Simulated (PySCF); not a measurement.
# C2H6Cl2Si (SiCl2Me2): what the fields show

The calculation's input:

```
{"job": {"kind": "nmr", "xc": "PBE0", "basis": "pcSseg-1"}, "charge": 0, "multiplicity": 1}
Si     0.512284    -0.007160     0.358187
Cl     0.570168     0.009362     2.429403
Cl     2.467730    -0.016287    -0.328751
C     -0.300779     1.556736    -0.226606
H     -1.346334     1.601292     0.115172
H     -0.286538     1.605514    -1.326377
H      0.232330     2.434038     0.168342
C     -0.311308    -1.574165    -0.202641
H     -0.359703    -1.607197    -1.302061
H     -1.334411    -1.637679     0.198715
H      0.254611    -2.449953     0.147516
```

Launched as:

```sh
OMP_NUM_THREADS=1 python probes_run.py task.json out
```

Geometry: PBE0-D3(BJ)/def2-SVP.

These are results of PySCF 2.14.0, PBE0/pcSseg-1, SCF density, gas phase, non-relativistic, not measurements.

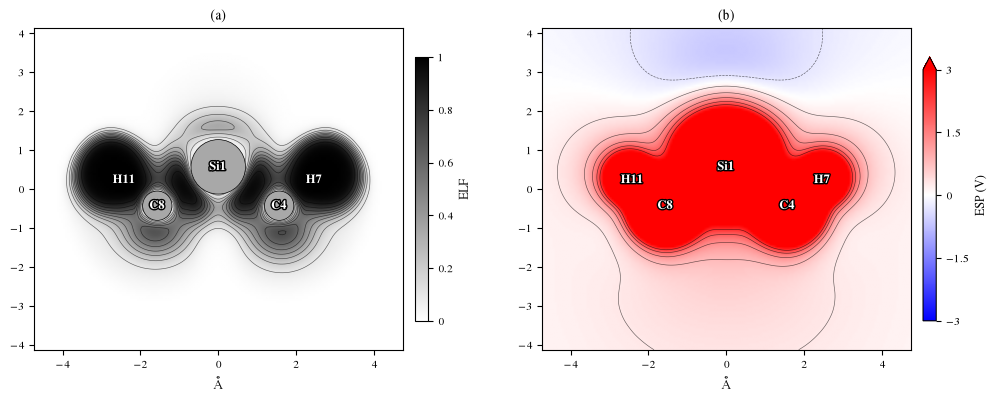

Figure 1. (a) electron localisation function; (b) molecular electrostatic potential on the plane of atoms Si1, C8 and H11. Grey discs cover the atomic cores in the ELF map.

Q: Read the bonding off the picture.

A: The plane passes through Si, C and H nuclei.
C–Si (1.86 Å): the ELF peaks at about 0.95 between the atoms: a shared electron pair.
C–H (1.10 Å): the ELF climbs to about 1 towards the hydrogen, as it does in any bond to H; a covalent bond by its length.
In this plane, outside the dense part of the molecule, the potential is most negative (−0.6 V) near Cl3, which lies off the plane.

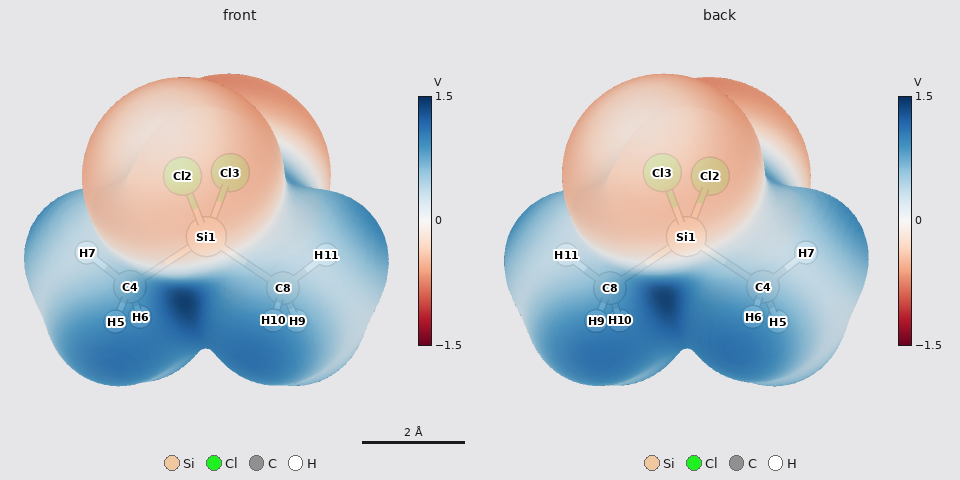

Figure 2. The electrostatic potential painted on the density surface at 0.002 e/bohr³, seen from the front and from behind; red is negative and blue positive.

Q: Which sites attract a positive test charge, and which a negative one?

A: A positive charge is drawn to the negative regions and a negative charge to the positive ones. The most negative region (about −0.7 V, or −16 kcal/mol for a unit charge) lies over Cl2 and Cl3, the most positive (about +1.4 V, or +32 kcal/mol for a unit charge) over Si1.

Q: How polar is the molecule by this calculation?

A: Its dipole moment is 2.77 D.

Timing: the PBE0/pcSseg-1 NMR shielding run behind this (11 atoms in its input) took 40 s on one thread of AMD EPYC, with a peak memory of 0.68 GiB. The host was shared, so the time is rough.
